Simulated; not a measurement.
**C2H2···ClH3Si: density, localisation and related maps**

```
atom    x (Å)    y (Å)    z (Å)
   C   0.7537  -0.0456  -1.8848
   C  -0.2147   0.5566  -2.2499
   H   1.6098  -0.5819  -1.5470
   H  -1.0734   1.0919  -2.5813
  Si  -0.3330  -0.1402   1.6541
  Cl   1.4834  -1.1021   1.5171
   H  -0.7546  -0.1898   3.0737
   H  -1.3104  -0.8509   0.8016
   H  -0.1609   1.2619   1.2166
```

Geometry: PBE0-D4/def2-TZVP.

Theory: RKS PBE0-D4/def2-TZVPPD.

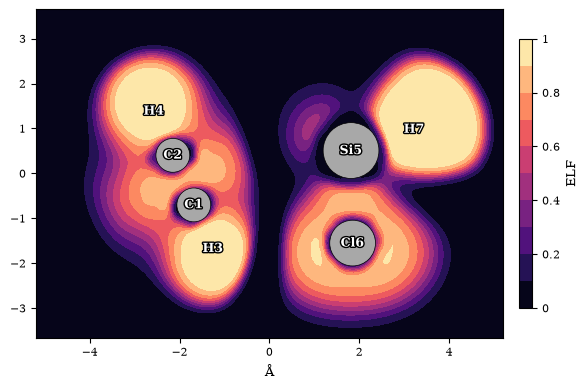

Figure 1. Electron localisation function on the plane of atoms Cl6, Si5 and H7. Grey discs cover the atomic cores.

> Describe what can be read from this map.

- Atoms in the plane: C, H, Si and Cl.
- C1···Si5 (3.70 Å): the ELF dips to about 0 between them; a weak contact between the two molecules.
- C–C (1.20 Å): the ELF peaks at about 0.80 between the atoms: a short, multiple covalent bond.
- Si–Cl (2.06 Å): the ELF peaks at about 0.85 between the atoms, as expected for a polar covalent bond.
- C–H (1.06 Å): the ELF climbs to about 1 towards the hydrogen, as it does in any bond to H; a covalent bond by its length.
- Si–H (1.48 Å): the ELF climbs to about 1 towards the hydrogen.
- The ELF also peaks beside Cl6, away from the bonds: lone-pair regions.

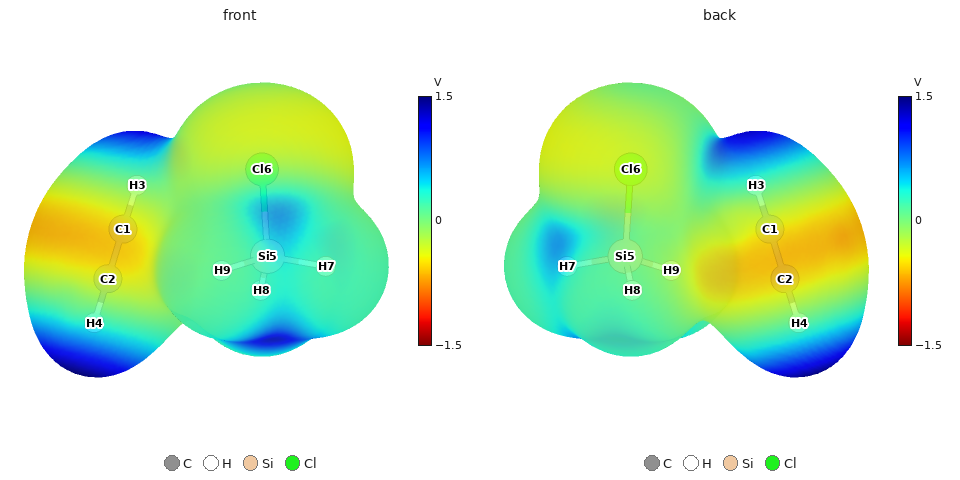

Figure 2. The molecular electrostatic potential painted on the density surface at 0.001 e/bohr³, seen from the front and from behind; red is negative and blue positive.

> Describe the electrostatic potential map.

The most negative region (about −0.6 V) lies over C1 and C2, the most positive (about +1.4 V) over H4.

Timing: the PBE0-D4/def2-TZVPPD run behind this (9 atoms in its input) took 4.5 s of wall time on 4 threads of Arm Neoverse V1. Launch command: `dft run in.yaml --threads 4 --pin off --events-out ev --progress --plain --max-ram 9574MiB`. The host was shared, and the program was a development build.
